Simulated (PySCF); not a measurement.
# CF2O (charge +1): geometry relaxation (part 1 of 2)

System: CF2O, charge +1, multiplicity 2.
Method: HF/6-31G*, UHF (PySCF 2.14.0).

The atoms were displaced at random from an optimised geometry. The geometry is that of the parent species in another charge or spin state.

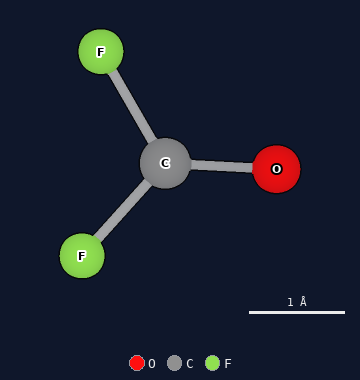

*The structure as given in the input (ball-and-stick view, seen on its broad side).*

Bond lengths as drawn: C–F 1.31 to 1.36 Å and C–O 1.17 Å.

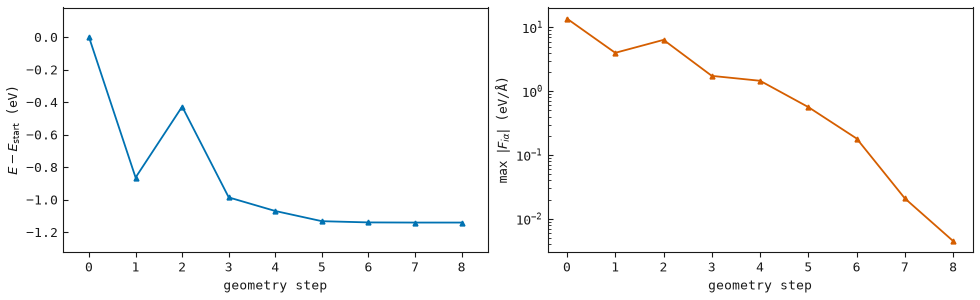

*Progress of the relaxation, step by step (steps are counted from 0).*

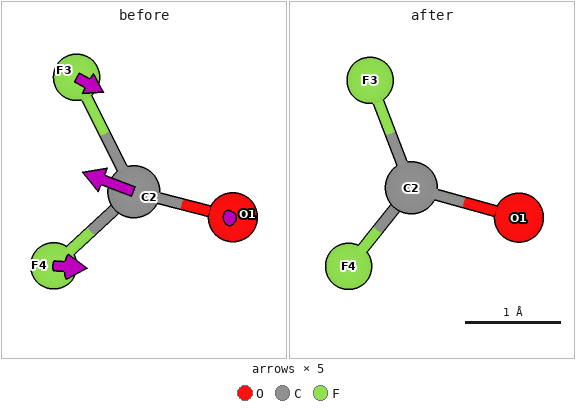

*Before (left) and after (right) the relaxation, at one scale (ball-and-stick view, seen at a tilt). The pink arrows give the displacements, magnified 5 times.*

After 8 geometry steps the energy has fallen by 1.140 eV. The largest force component goes from 14 to 0.0045 eV/Å. The largest move after the best rigid fit is that of C2, 0.12 Å. By element the largest moves are C 0.12 Å, F 0.08 Å, O 0.03 Å. Among the contacts that change: C2–F3 1.359 → 1.225 Å, C2–F4 1.315 → 1.225 Å, O1–C2 1.175 → 1.258 Å. Among the angles that change: F3–C2–F4 107.7° → 120.5°, O1–C2–F4 129.0° → 119.8°, O1–C2–F3 123.0° → 119.8°. (Atoms are counted from 1 in the order of the input.)

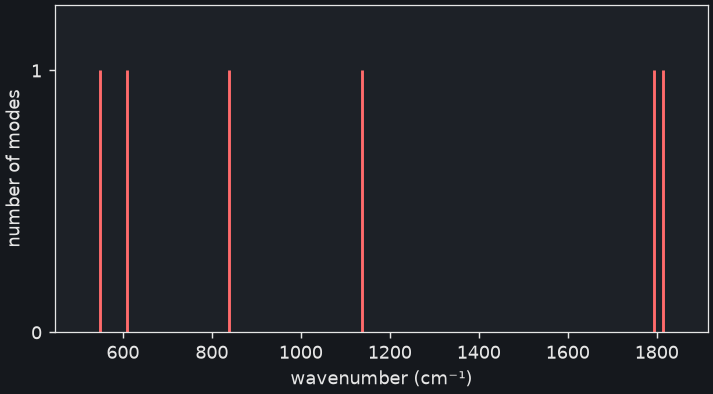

*Harmonic vibrational wavenumbers from the force constants; neighbouring modes closer than 6 cm⁻¹ are counted in one stick.*

6 modes from 548 to 1815 cm⁻¹, none imaginary.

The input and output of the run follow.

The input (job.py)
```python
from pyscf import gto, symm
from pyscf.hessian import thermo
from pyscf.geomopt.geometric_solver import kernel as optimise

mol = gto.M(
    atom=[
    ('O', (-1.271645, -0.156374, 0.169382)),
    ('C', (-0.121578, -0.016439, -0.025541)),
    ('F', (0.818676, -0.876878, 0.445655)),
    ('F', (0.505979, 0.998348, -0.577547)),
],
    charge=1,
    basis='6-31g*',
    verbose=3,
    spin=1,
    max_memory=1860,
)

hf = mol.UHF()
hf.conv_tol = 1e-10
hf = hf.newton()
converged, mol_eq = optimise(hf, maxsteps=80)
print('converged:', converged)
print(mol_eq.tostring())

hf.reset(mol_eq)
mol = mol_eq
hf.kernel()
e_final = hf.e_tot
print('E = %.10f Eh' % e_final)
hess = hf.Hessian().kernel()
modes = thermo.harmonic_analysis(mol, hess)
thermo.dump_normal_mode(mol, modes)
symm.geom.TOLERANCE = 1e-3  # for the symmetry number
th = thermo.thermo(hf, modes['freq_au'], 298.15, 101325)
thermo.dump_thermo(mol, th)
```

Launch command:
```bash
OMP_NUM_THREADS=1 python job.py
```

The program's output
```
#|     Arguments passed to driver run_optimizer():      |#
customengine              <pyscf.geomopt.geometric_solver.PySCFEngine object>
maxiter                   80
----------------------------------------------------------
Custom engine selected.
Bonds will be generated from interatomic distances less than 1.20 times sum of covalent radii
12 internal coordinates being used (instead of 12 Cartesians)
Internal coordinate system (atoms numbered from 1):
Distance 1-2
Distance 2-3
Distance 2-4
Angle 1-2-4
Angle 3-2-4
Out-of-Plane 2-1-3-4
Translation-X 1-4
Translation-Y 1-4
Translation-Z 1-4
Rotation-A 1-4
Rotation-B 1-4
Rotation-C 1-4
<class 'geometric.internal.Distance'> : 3
<class 'geometric.internal.Angle'> : 2
<class 'geometric.internal.OutOfPlane'> : 1
<class 'geometric.internal.TranslationX'> : 1
<class 'geometric.internal.TranslationY'> : 1
<class 'geometric.internal.TranslationZ'> : 1
<class 'geometric.internal.RotationA'> : 1
<class 'geometric.internal.RotationB'> : 1
<class 'geometric.internal.RotationC'> : 1
> ===== Optimization Info: ====
> Job type: Energy minimization
> Maximum number of optimization cycles: 80
> Initial / maximum trust radius (Angstrom): 0.100 / 0.300
> Convergence Criteria:
> Will converge when all 5 criteria are reached:
>  |Delta-E| < 1.00e-06
>  RMS-Grad  < 3.00e-04
>  Max-Grad  < 4.50e-04
>  RMS-Disp  < 1.20e-03
>  Max-Disp  < 1.80e-03
> === End Optimization Info ===

Geometry optimization cycle 1
Cartesian coordinates (Angstrom)
 Atom        New coordinates             dX        dY        dZ
   O  -1.271645  -0.156374   0.169382    0.000000  0.000000  0.000000
   C  -0.121578  -0.016439  -0.025541    0.000000  0.000000  0.000000
   F   0.818676  -0.876878   0.445655    0.000000  0.000000  0.000000
   F   0.505979   0.998348  -0.577547    0.000000  0.000000  0.000000

WARN: Mole.unit (angstrom) is changed to Bohr

WARN: HOMO -0.48161717610456 >= LUMO -0.48161717610456

converged SCF energy = -311.155426998287  <S^2> = 0.76521246  2S+1 = 2.015155
--------------- SecondOrderUHF_Scanner gradients ---------------
         x                y                z
0 O     0.1026072952     0.0106578973    -0.0096485083
1 C    -0.2672702204    -0.0176641540     0.0032281612
2 F     0.0945478663    -0.0534020466     0.0342872670
3 F     0.0701150589     0.0604083033    -0.0278669200
----------------------------------------------
cycle 1: E = -311.155426998  dE = -311.155  norm(grad) = 0.323727
Step    0 : Gradient = 1.619e-01/2.679e-01 (rms/max) Energy = -311.1554269983
Hessian Eigenvalues: 4.50000e-02 5.00000e-02 5.00000e-02 ... 5.31818e-01 6.32809e-01 1.18559e+00

Geometry optimization cycle 2
Cartesian coordinates (Angstrom)
 Atom        New coordinates             dX        dY        dZ
   O  -1.213051  -0.208758   0.151834    0.058594 -0.052384 -0.017548
   C  -0.027552   0.054610   0.042671    0.094026  0.071049  0.068212
   F   0.707881  -0.889173   0.426207   -0.110795 -0.012295 -0.019448
   F   0.464153   0.991978  -0.608764   -0.041826 -0.006370 -0.031217
converged SCF energy = -311.187160739017  <S^2> = 0.76117745  2S+1 = 2.0111464
--------------- SecondOrderUHF_Scanner gradients ---------------
         x                y                z
0 O     0.0574709106    -0.0153445319    -0.0071294954
1 C    -0.0778152683     0.0346307438     0.0346760361
2 F     0.0015344340    -0.0314290784    -0.0012248664
3 F     0.0188099237     0.0121428665    -0.0263216743
----------------------------------------------
cycle 2: E = -311.187160739  dE = -0.0317337  norm(grad) = 0.119297
Step    1 : Displace = 1.007e-01/1.362e-01 (rms/max) Trust = 1.000e-01 (=) Grad = 5.965e-02/9.196e-02 (rms/max) E (change) = -311.1871607390 (-3.173e-02) Quality = 0.963
Hessian Eigenvalues: 5.00000e-02 5.00000e-02 5.00000e-02 ... 5.68708e-01 5.99375e-01 1.08307e+00

Geometry optimization cycle 3
Cartesian coordinates (Angstrom)
 Atom        New coordinates             dX        dY        dZ
   O  -1.222216  -0.116799   0.185503   -0.009165  0.091959  0.033668
   C   0.021173  -0.067982  -0.098605    0.048725 -0.122592 -0.141276
   F   0.721074  -0.815837   0.441371    0.013193  0.073336  0.015164
   F   0.411400   0.949275  -0.516320   -0.052753 -0.042703  0.092444
converged SCF energy = -311.171120440102  <S^2> = 0.75962831  2S+1 = 2.0096052
--------------- SecondOrderUHF_Scanner gradients ---------------
         x                y                z
0 O     0.0073816647     0.0157308038     0.0225360122
1 C     0.1241622027    -0.0287790811    -0.0579472314
2 F    -0.0853691137     0.1000393085    -0.0339374627
3 F    -0.0461747536    -0.0869910311     0.0693486820
----------------------------------------------
cycle 3: E = -311.17112044  dE = 0.0160403  norm(grad) = 0.231016
Step    2 : Displace = 1.281e-01/1.932e-01 (rms/max) Trust = 1.414e-01 (+) Grad = 1.155e-01/1.400e-01 (rms/max) E (change) = -311.1711204401 (+1.604e-02) Quality = -0.426
Hessian Eigenvalues: 5.00000e-02 5.00000e-02 5.00000e-02 ... 5.73841e-01 7.82383e-01 1.05957e+00

Geometry optimization cycle 4
Cartesian coordinates (Angstrom)
 Atom        New coordinates             dX        dY        dZ
   O  -1.262556  -0.093269   0.146469   -0.040340  0.023530 -0.039034
   C  -0.002790  -0.063367  -0.031061   -0.023962  0.004615  0.067544
   F   0.787914  -0.846913   0.435081    0.066840 -0.031077 -0.006290
   F   0.408863   0.952206  -0.538541   -0.002538  0.002931 -0.022220
converged SCF energy = -311.191650902647  <S^2> = 0.75988591  2S+1 = 2.0098616
--------------- SecondOrderUHF_Scanner gradients ---------------
         x                y                z
0 O    -0.0125286353     0.0207281674     0.0032972946
1 C     0.0338764301    -0.0254173170    -0.0266576594
2 F    -0.0045310713     0.0290959778    -0.0033366223
3 F    -0.0168167235    -0.0244068282     0.0266969872
----------------------------------------------
cycle 4: E = -311.191650903  dE = -0.0205305  norm(grad) = 0.0746408
Step    3 : Displace = 6.082e-02/7.593e-02 (rms/max) Trust = 6.405e-02 (-) Grad = 3.732e-02/5.004e-02 (rms/max) E (change) = -311.1916509026 (-2.053e-02) Quality = 0.746
Hessian Eigenvalues: 5.00000e-02 5.00000e-02 5.00000e-02 ... 5.87239e-01 9.78276e-01 1.18099e+00

Geometry optimization cycle 5
Cartesian coordinates (Angstrom)
 Atom        New coordinates             dX        dY        dZ
   O  -1.236357  -0.151718   0.172371    0.026199 -0.058449  0.025901
   C  -0.003651  -0.024881  -0.039648   -0.000861  0.038486 -0.008587
   F   0.735417  -0.881075   0.454370   -0.052498 -0.034162  0.019289
   F   0.436023   1.006330  -0.575144    0.027160  0.054124 -0.036603
converged SCF energy = -311.194727685609  <S^2> = 0.76071466  2S+1 = 2.0106861
--------------- SecondOrderUHF_Scanner gradients ---------------
         x                y                z
0 O     0.0018014524    -0.0011169336     0.0108376904
1 C    -0.0072388170    -0.0178176728    -0.0225145622
2 F    -0.0007903895    -0.0094569042     0.0163074141
3 F     0.0062277541     0.0283915106    -0.0046305422
----------------------------------------------
cycle 5: E = -311.194727686  dE = -0.00307678  norm(grad) = 0.0471277
Step    4 : Displace = 6.251e-02/7.081e-02 (rms/max) Trust = 6.405e-02 (=) Grad = 2.356e-02/2.961e-02 (rms/max) E (change) = -311.1947276856 (-3.077e-03) Quality = 0.368
Hessian Eigenvalues: 5.00000e-02 5.00000e-02 5.00000e-02 ... 8.51454e-01 9.97937e-01 1.15795e+00

Geometry optimization cycle 6
Cartesian coordinates (Angstrom)
 Atom        New coordinates             dX        dY        dZ
   O  -1.242438  -0.157613   0.152182   -0.006081 -0.005896 -0.020189
   C  -0.005834  -0.003962   0.007858   -0.002183  0.020919  0.047505
   F   0.739585  -0.868088   0.430200    0.004169  0.012987 -0.024170
   F   0.440119   0.978320  -0.578290    0.004096 -0.028011 -0.003146
converged SCF energy = -311.19702819262  <S^2> = 0.75996165  2S+1 = 2.009937
```

Time and hardware: the PySCF run behind this (4 atoms in its input) took 27 s of wall time on one thread of Arm Neoverse V1. The host was shared, so the time is rough.
